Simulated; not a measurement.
C3H7GeNO

```xyz
13

Ge    0.0410    0.0589    0.6837
H     0.0619    0.0696    2.2342
C     1.8429   -0.0861   -0.0711
H     2.4497    0.7953    0.2174
H     1.7893   -0.1354   -1.1762
H     2.3427   -1.0001    0.3032
C    -0.9734    1.5682   -0.0448
H    -2.0094    1.5571    0.3448
H    -1.0067    1.5057   -1.1500
H    -0.4944    2.5250    0.2439
N    -0.8730   -1.4901    0.2386
C    -1.3441   -2.2793   -0.5512
O    -1.8265   -3.0888   -1.2723
```

Geometry: PBE-D4/def2-SVP; not at a stationary point (largest force 1.7 eV/Å).

These are results of RKS PBE0-D4/def2-TZVP, not measurements.

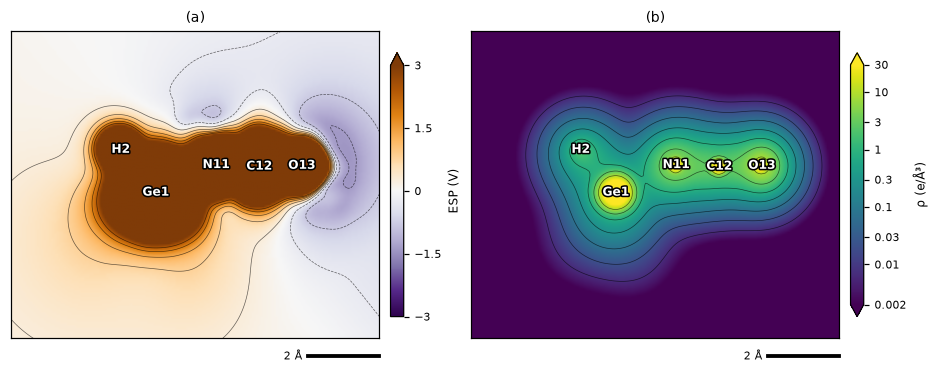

Figure 1. (a) molecular electrostatic potential; (b) electron density on the plane of atoms Ge1, N11 and C12.

What does the map show?

- The plane passes through Ge, H, N, C and O nuclei.
- C–O (1.19 Å): ρ at the midpoint is about 3.5 e/Å³.
- C–N (1.21 Å): the density is about 3.1 e/Å³ at the midpoint.
- Ge–N (1.85 Å): the density is about 0.86 e/Å³ at the midpoint.
- Ge–H (1.55 Å): ρ at the midpoint is about 1 e/Å³.
- In this plane, outside the dense part of the molecule, the potential is most negative (−1.4 V) near O13.

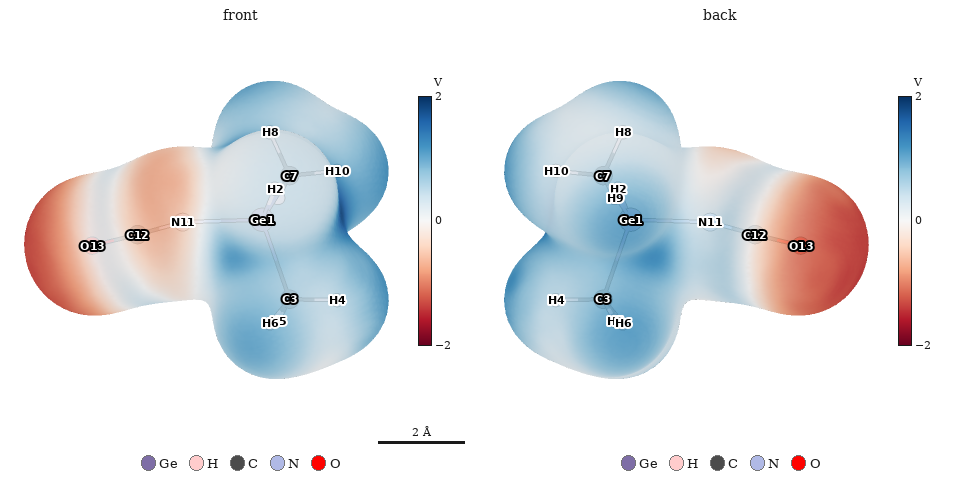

Figure 2. The molecular electrostatic potential painted on the density surface at 0.002 e/bohr³, seen from the front and from behind; red is negative and blue positive.

Where is the surface potential most negative and most positive?

The most negative region (about −1.4 V) lies over O13, the most positive (about +1.7 V) over Ge1. O13 is a likely acceptor of a hydrogen bond.

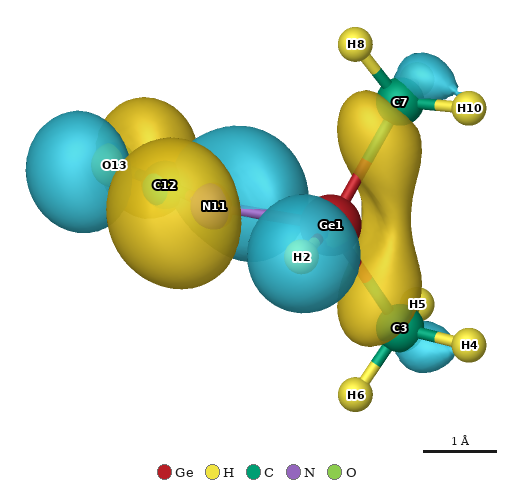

Figure 3. The HOMO−1 at ±0.1 Å⁻³ᐟ² (yellow and cyan are the two phases), seen at a tilt.

Where does this orbital lie, and at what energy?

By Hirshfeld shares it lies mainly on N11 (about 40 %), O13 (about 25 %), C12 (about 10 %), Ge1 (about 10 %) and H2 (about 5 %). Its energy is −8.12 eV.

Cost: the PBE0-D4/def2-TZVP single point behind this (13 atoms in its input) took 8.5 s on 2 threads of AMD EPYC 7R13. Command: `dft run in.yaml --threads 2 --pin off --events-out ev --progress --plain --max-ram 32768MiB --backend cpu`. The host was shared with other jobs. The program was a development build.
